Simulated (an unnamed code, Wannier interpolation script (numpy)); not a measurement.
# 2H TaS2 monolayer: intrinsic spin Hall effect, part 2 of 2

How well does 2H TaS2 monolayer turn a charge current into a spin current?

unnamed code; PBE, plane waves, spinors with spin–orbit coupling; Wannier interpolation.

So far. Step 5 (Topological invariants): With an odd number of electrons, Kramers partners tie the last filled band to the next, so the system conducts and no index is defined. Step 6 (The Wannier set): The run wrote the overlaps, projections and energies for the next step.

## (7) Interpolation on dense meshes

Level of this step: Wannier interpolation of PBE plane-wave DFT on spinors with spin-orbit coupling, PAW potentials; rigid bands, intrinsic parts (Wannier interpolation script (numpy)).

Now the model is summed over the zone. Several meshes show the convergence; the finer ones use the symmetry of the state to skip equivalent points.

A script picks the subspace from the projections, lowers the spread by a short descent, and takes spin and orbital operators from the orthonormalised projections. Pairs of states closer than 0.02 eV are damped in the spin and orbital sums (the key broadening serves the optics alone). Meshes are rounded to multiples of the Wannier mesh, and the results are averaged over the point group, which imposes its zeros and equalities. The tops of the windows are set anew from the energies on the Wannier mesh. The cell holds 16.6 Å along the normal, vacuum included. Logs give S/cm of that cell; tables and results give the sheet's conductance, and components with a current or field along the normal have no meaning.

Input file berry.in:

```
seed = w
model = projections
fermi_energy = -0.27941
temperature = 100
threads = 4
electrons = 17
meshes = 55 55 1  120 120 1  180 180 1
reduce_mesh = true
outer_window = -14.43 11.82
frozen_window = -14.43 2.72
subspace_iterations = 15
spread_steps = 150
start = atomic
broadening = 0.1
plane = -0.5 -0.5 -0.0  1 0 0  0 1 0
plane_points = 61
node_window = 0.2
node_mesh = 14
bands_file = bands.tsv
path = 0 0 0  0.5 0 -0  0.33333333 0.33333333 -0  0 0 0
check_window = 1.5
```

Launch:

```sh
python berry.py berry.in
```

What it wrote:

```text
Wannier interpolation of Berry-phase quantities

 bands 58, functions 28, k-points 25 (5 5 1), neighbours 8
 states in the outer window: 44 to 49; frozen: 18 to 20
 subspace: Omega_I = 36.9849 A^2 after 15 iterations; least singular value of the projections 3.29e-01; spread descent 150 steps; share on the trial orbitals 0.9823
 total spread 43.5768 A^2
   n      centre (A)                     spread (A^2)
   1   -0.0025    0.0930    8.2800     2.7025
   2    0.0014    0.0930    8.2800     2.7025
   3   -0.0003    0.0019    8.2807     2.0600
   4    0.0001    0.0019    8.2794     2.0605
   5    0.0004    0.0191    8.2800     1.6071
   6   -0.0002    0.0191    8.2800     1.6072
[...]
sums are averaged over 24 operations of the point group (12 with time reversal)
 Fermi level of the model for 17 electrons at 100 K: -0.2876 eV (-8 meV from the typed one)

 bands on the path within 1.5 eV of the Fermi level: miss against the run's own, r.m.s. 11.2 meV, largest 37 meV (332 levels)
 model ready after 4 s

 anomalous Hall conductivity at the Fermi level (S/cm)
   mesh            T = 0: yz          zx          xy    |  T: yz          zx          xy       seconds   points summed
   55   55    1          0.0         0.0         0.0  |         0.0         0.0         0.0       1.3      3025
  120  120    1          0.0         0.0         0.0  |         0.0         0.0         0.0       0.7      1525
  180  180    1          0.0         0.0         0.0  |         0.0         0.0         0.0       1.5      3175
 mesh 55 55 1: spin Hall z:xy x:yz y:zx     -48.2       0.4      -1.0; orbital     209.8      23.3      89.6; Nernst   0.000   0.000   0.000
 mesh 120 120 1: spin Hall z:xy x:yz y:zx     -46.4       0.7      -1.0; orbital     209.1      24.7      92.7; Nernst   0.000   0.000   0.000
 mesh 180 180 1: spin Hall z:xy x:yz y:zx     -46.4       0.7      -1.0; orbital     209.2      24.7      92.6; Nernst   0.000   0.000   0.000
 largest part removed by the averaging on the shifted mesh 55 55 1 (noise of model and mesh): ahc 0, shc 8, ohc 3

 at the Fermi level, T = 100 K: states below 17.000, density of states 2.779 /eV a cell
[...]
plasma energies xx yy zz (eV):    2.170    2.170    0.000
[...]
spin Hall conductivity ((hbar/e) S/cm); rows current, columns field
   x         0.0        0.0        0.0
             0.0        0.0        0.7
             0.0        1.0        0.0
   y         0.0        0.0       -0.7
             0.0        0.0        0.0
            -1.0        0.0        0.0
   z         0.0      -46.4        0.0
            46.4        0.0        0.0
             0.0        0.0        0.0
 orbital (atom-centred) Hall conductivity ((hbar/e) S/cm); rows current, columns field
   x         0.0        0.0        0.0
             0.0        0.0       24.7
             0.0      -92.6        0.0
   y         0.0        0.0      -24.7
             0.0        0.0        0.0
            92.6        0.0        0.0
   z         0.0      209.2        0.0
          -209.2        0.0        0.0
             0.0        0.0        0.0
[...]
curvature map on 61 x 61 points: largest |Omega| x y z (A^2)        0.2        0.2        3.3

 touching points of neighbouring bands within 0.2 eV: 0 found (0 s; the search isn't exhaustive)
    k (fractional)              lower band  E-EF (eV)  Chern number

 done after 10 s
```

It took 11 s on 4 threads of Intel Xeon Platinum 8488C (Sapphire Rapids), shared host; peak memory 0.14 GiB.

The model follows the run's bands within 1.5 eV of the Fermi energy to 11 meV r.m.s. and 37 meV at worst, inside the 50 and 400 meV that were set as limits.

Wannier model against the run's bands. Electronic bands along the path, in eV, zero at the Fermi level of the self-consistent run; # counts the bands kept:

| point | #9 | #10 | #11 | #12 | #13 | #14 | #15 | #16 |
| --- | --- | --- | --- | --- | --- | --- | --- | --- |
| Γ | -1.41 | -1.41 | -1.26 | -1.26 | 1.04 | 1.04 | 3.14 | 3.14 |
| M | -1.58 | -1.57 | -1.31 | -1.31 | -0.24 | -0.22 | 3.52 | 3.53 |
| K | -2.76 | -2.70 | -1.78 | -1.73 | 0.48 | 0.84 | 2.29 | 2.30 |
| Γ | -1.41 | -1.41 | -1.26 | -1.26 | 1.04 | 1.04 | 3.14 | 3.14 |

The same for DFT:

| point | #9 | #10 | #11 | #12 | #13 | #14 | #15 | #16 |
| --- | --- | --- | --- | --- | --- | --- | --- | --- |
| Γ | -1.41 | -1.41 | -1.26 | -1.26 | 1.04 | 1.04 | 3.13 | 3.13 |
| M | -1.58 | -1.58 | -1.29 | -1.29 | -0.26 | -0.26 | 3.48 | 3.48 |
| K | -2.74 | -2.68 | -1.78 | -1.74 | 0.50 | 0.85 | 2.30 | 2.31 |
| Γ | -1.41 | -1.41 | -1.26 | -1.26 | 1.04 | 1.04 | 3.13 | 3.13 |

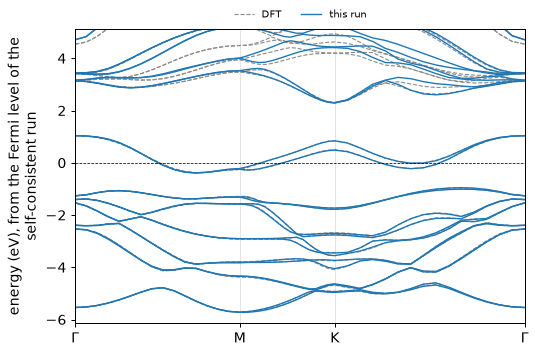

Electronic bands along the path; dashed: DFT.

On the meshes from coarse to fine the spin Hall component z:xy at 100 K reads -0.206, -0.198 and -0.198 (hbar/e) e²/h. The last step changes it by under 1 %, so at the Fermi energy the sum has settled for this model.

T = 100 K, mesh [180, 180, 1]. The spin Hall conductivity, z:xy by shift of the Fermi energy, zero at the neutral filling:

| shift of the Fermi energy (eV) | spin Hall conductivity, z:xy ((hbar/e) e²/h) |
| --- | --- |
| -1.50 | -0.04 |
| -1.25 | 0.931 |
| -1.00 | 0.011 |
| -0.75 | 0.006 |
| -0.50 | 0.006 |
| -0.25 | -0.115 |
| 0.00 | -0.198 |
| 0.25 | -0.183 |
| 0.50 | -0.199 |
| 0.75 | -0.069 |
| 1.00 | 0.011 |
| 1.25 | 0.011 |
| 1.50 | 0.011 |

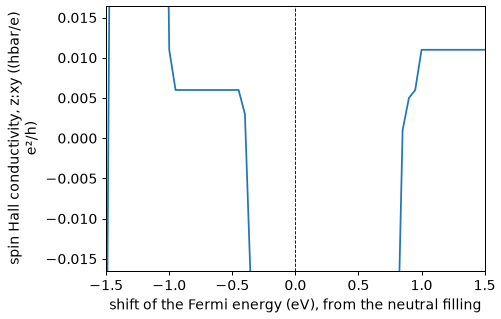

Spin Hall conductivity, z:xy, plotted against shift of the Fermi energy.

The orbital current is built from atom-centred L of all projected shells; its size, and at times its sign, hang on that choice and on the model.

T = 100 K, mesh [180, 180, 1]. Table of orbital Hall conductivity, z:xy by shift of the Fermi energy, zero at the neutral filling:

| shift of the Fermi energy (eV) | orbital Hall conductivity, z:xy ((hbar/e) e²/h) |
| --- | --- |
| -1.50 | -0.335 |
| -1.25 | -0.99 |
| -1.00 | 0.085 |
| -0.75 | 0.138 |
| -0.50 | 0.138 |
| -0.25 | 0.545 |
| 0.00 | 0.894 |
| 0.25 | 1.16 |
| 0.50 | 1.55 |
| 0.75 | 1.77 |
| 1.00 | 1.92 |
| 1.25 | 1.93 |
| 1.50 | 1.93 |

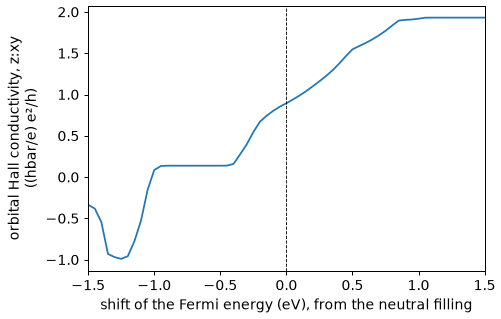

Orbital Hall conductivity, z:xy, plotted against shift of the Fermi energy.

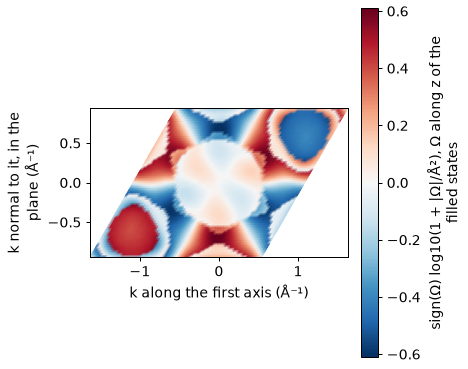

Sign(Ω) log10(1 + |Ω|/Å²), Ω along z of the filled states over k along [1.0, 0.0, 0.0] and k along [0.0, 1.0, 0.0].

## (8) A variant

One choice of the model is changed to see whether the results hang on it: a narrow outer window.

Input file berry.in:

```
seed = w
model = projections
fermi_energy = -0.27941
temperature = 100
threads = 4
electrons = 17
meshes = 55 55 1  120 120 1
reduce_mesh = true
frozen_window = -14.43 2.72
subspace_iterations = 15
spread_steps = 150
start = atomic
broadening = 0.1
outer_window = -14.43 7.30
bands_file = bands.tsv
path = 0 0 0  0.5 0 -0  0.33333333 0.33333333 -0  0 0 0
check_window = 1.5
```

Launch:

```sh
python berry.py berry.in
```

What it wrote:

```text
Wannier interpolation of Berry-phase quantities

 bands 58, functions 28, k-points 25 (5 5 1), neighbours 8
 states in the outer window: 28 to 34; frozen: 18 to 20
 subspace: Omega_I = 48.1959 A^2 after 13 iterations; least singular value of the projections 2.44e-03; spread descent 150 steps; share on the trial orbitals 0.9911
 total spread 72.5311 A^2
   n      centre (A)                     spread (A^2)
   1    0.0020   -0.0011    8.2800     8.6981
   2    0.0003   -0.0004    8.2800     8.6957
   3    0.0000    0.0000    8.2800     1.8426
   4    0.0000    0.0000    8.2800     1.8426
   5    0.0000    0.0076    8.2800     2.0197
   6    0.0000    0.0076    8.2800     2.0197
[...]
sums are averaged over 24 operations of the point group (12 with time reversal)
 Fermi level of the model for 17 electrons at 100 K: -0.2702 eV (+9 meV from the typed one)

 bands on the path within 1.5 eV of the Fermi level: miss against the run's own, r.m.s. 25.8 meV, largest 100 meV (332 levels)
 model ready after 5 s

 anomalous Hall conductivity at the Fermi level (S/cm)
   mesh            T = 0: yz          zx          xy    |  T: yz          zx          xy       seconds   points summed
   55   55    1          0.0         0.0         0.0  |         0.0         0.0         0.0       1.8      3025
  120  120    1          0.0         0.0         0.0  |         0.0         0.0         0.0       1.2      1525
 mesh 55 55 1: spin Hall z:xy x:yz y:zx     -52.9       3.3       0.4; orbital     193.5       1.4     105.9; Nernst   0.000   0.000   0.000
 mesh 120 120 1: spin Hall z:xy x:yz y:zx     -53.2       3.3       0.5; orbital     193.6       1.4     105.8; Nernst   0.000   0.000   0.000
 largest part removed by the averaging on the shifted mesh 55 55 1 (noise of model and mesh): ahc 0, shc 0, ohc 0

 at the Fermi level, T = 100 K: states below 16.998, density of states 2.508 /eV a cell
[...]
plasma energies xx yy zz (eV):    2.241    2.241    0.000
[...]
spin Hall conductivity ((hbar/e) S/cm); rows current, columns field
   x         0.0        0.0        0.0
             0.0        0.0        3.3
             0.0       -0.5        0.0
   y         0.0        0.0       -3.3
             0.0        0.0        0.0
             0.5        0.0        0.0
   z         0.0      -53.2        0.0
            53.2        0.0        0.0
             0.0        0.0        0.0
 orbital (atom-centred) Hall conductivity ((hbar/e) S/cm); rows current, columns field
   x         0.0        0.0        0.0
             0.0        0.0        1.4
             0.0     -105.8        0.0
   y         0.0        0.0       -1.4
             0.0        0.0        0.0
           105.8        0.0        0.0
   z         0.0      193.6        0.0
          -193.6        0.0        0.0
             0.0        0.0        0.0
[...]
done after 8 s
```

Wall time 9 s (4 threads); peak memory 0.11 GiB.

This step gave:

```
gauge-invariant spread                             : 48.20 Å²
miss along the path near the Fermi energy, r.m.s.  : 0.0258 eV
miss along the path near the Fermi energy, largest : 0.1004 eV
total spread                                       : 72.53 Å²
```

On the same mesh the spin Hall value goes from -0.198 to -0.227 (hbar/e) e²/h, a change of 14 %.

## (9) A changed input

The frozen window is ended under the Fermi energy on purpose, to show what it protects.

Changes to berry.in since step 8:

```diff
@@ -8,3 +8,3 @@
 reduce_mesh = true
-frozen_window = -14.43 2.72
+outer_window = -14.43 11.82
 subspace_iterations = 15
@@ -13,3 +13,3 @@
 broadening = 0.1
-outer_window = -14.43 7.30
+frozen_window = -14.43 -0.78
 bands_file = bands.tsv
```

Launch:

```sh
python berry.py berry.in
```

What it wrote:

```text
Wannier interpolation of Berry-phase quantities

 bands 58, functions 28, k-points 25 (5 5 1), neighbours 8
 states in the outer window: 44 to 49; frozen: 16 to 16
 subspace: Omega_I = 35.9127 A^2 after 15 iterations; least singular value of the projections 3.30e-01; spread descent 150 steps; share on the trial orbitals 0.9859
 total spread 42.1577 A^2
   n      centre (A)                     spread (A^2)
   1    0.0000    0.0841    8.2800     2.8878
   2    0.0000    0.0841    8.2800     2.8878
   3    0.0000   -0.0032    8.2800     1.7062
   4    0.0000   -0.0032    8.2800     1.7062
   5    0.0000    0.0166    8.2800     1.5972
   6    0.0000    0.0166    8.2800     1.5972
[...]
sums are averaged over 24 operations of the point group (12 with time reversal)
 Fermi level of the model for 17 electrons at 100 K: -0.0871 eV (+192 meV from the typed one)

 bands on the path within 1.5 eV of the Fermi level: miss against the run's own, r.m.s. 177.2 meV, largest 473 meV (269 levels)
 model ready after 7 s

 anomalous Hall conductivity at the Fermi level (S/cm)
   mesh            T = 0: yz          zx          xy    |  T: yz          zx          xy       seconds   points summed
   55   55    1          0.0         0.0         0.0  |         0.0         0.0         0.0       1.5      3025
  120  120    1          0.0         0.0         0.0  |         0.0         0.0         0.0       1.3      1525
 mesh 55 55 1: spin Hall z:xy x:yz y:zx     -50.0      -2.4      -4.4; orbital     189.8      37.9     106.7; Nernst   0.000   0.000   0.000
 mesh 120 120 1: spin Hall z:xy x:yz y:zx     -48.8      -2.3      -4.5; orbital     189.0      39.2     107.8; Nernst   0.000   0.000   0.000
 largest part removed by the averaging on the shifted mesh 55 55 1 (noise of model and mesh): ahc 0, shc 0, ohc 1

 at the Fermi level, T = 100 K: states below 16.997, density of states 2.636 /eV a cell
[...]
plasma energies xx yy zz (eV):    2.120    2.120    0.000
[...]
spin Hall conductivity ((hbar/e) S/cm); rows current, columns field
   x         0.0        0.0        0.0
             0.0        0.0       -2.3
             0.0        4.5        0.0
   y         0.0        0.0        2.3
             0.0        0.0        0.0
            -4.5        0.0        0.0
   z         0.0      -48.8        0.0
            48.8        0.0        0.0
             0.0        0.0        0.0
 orbital (atom-centred) Hall conductivity ((hbar/e) S/cm); rows current, columns field
   x         0.0        0.0        0.0
             0.0        0.0       39.2
             0.0     -107.8        0.0
   y         0.0        0.0      -39.2
             0.0        0.0        0.0
           107.8        0.0        0.0
   z         0.0      189.0        0.0
          -189.0        0.0        0.0
             0.0        0.0        0.0
[...]
done after 9 s
```

The job ended after 10 s (4 threads; peak memory 0.11 GiB; 17 s of CPU time).

Numbers from this step:

* gauge-invariant spread: 35.91 Å²
* miss along the path near the Fermi energy, r.m.s.: 0.1772 eV
* miss along the path near the Fermi energy, largest: 0.4729 eV
* total spread: 42.16 Å²

The miss along the path goes from 11 to 177 meV r.m.s. This model isn't held to the run's states at the Fermi energy, so its sums don't count.

## (10) Size in conductance quanta

The log gives -46.4 (ħ/e) × S/cm for a cell 16.56 Å high. A sheet's conductance is that value times the height: -46.4 S/cm × 16.56×10⁻⁸ cm = -0.768×10⁻⁵ S. One quantum is e²/h = 3.874×10⁻⁵ S, so the sheet carries -0.198 (ħ/e) × e²/h, whatever the vacuum.

## (11) What came out

```yaml
spin_hall_conductivity_z_xy_spin_current_field_at_100_k: -0.198 (hbar/e) e²/h
orbital_hall_conductivity_z_xy_at_100_k_atom_centred_l_of_all_projected_shells: 0.894 (hbar/e) e²/h
wannier_functions: 28, miss along the path 11 meV r.m.s. near the Fermi energy
```

What this shows: The spin Hall conductivity z:xy is -0.198 (hbar/e) e²/h. Within ±1.0 eV this spin Hall component is largest in size, about -0.23, with the Fermi energy shifted by -0.10 eV; away from zero shift the mesh wasn't checked. The curvature on the map reaches about 3.3 Å². Only the intrinsic part is computed; wherever there are carriers, scattering adds side-jump and skew parts of either sign.

[Logs and program files are shortened in this print: banners, set-up blocks, solver, clock and traceback lines can be left out without a mark of their own.]

[Logs are printed without paths, hosts, clocks, repeated set-up lines and the standing remarks that a program may print on its own settings, such as how far it seeks lower states.]

[Hosts, paths, dates, database ids (printed as entryN), source tags and the programs' standing remarks are cut or masked in the printed files.]

[Where a cell is said to come from a database of computed structures, the database is the Materials Project.]

[Lattice constants of own cells that a recipe calls measured were typed without a cited source.]
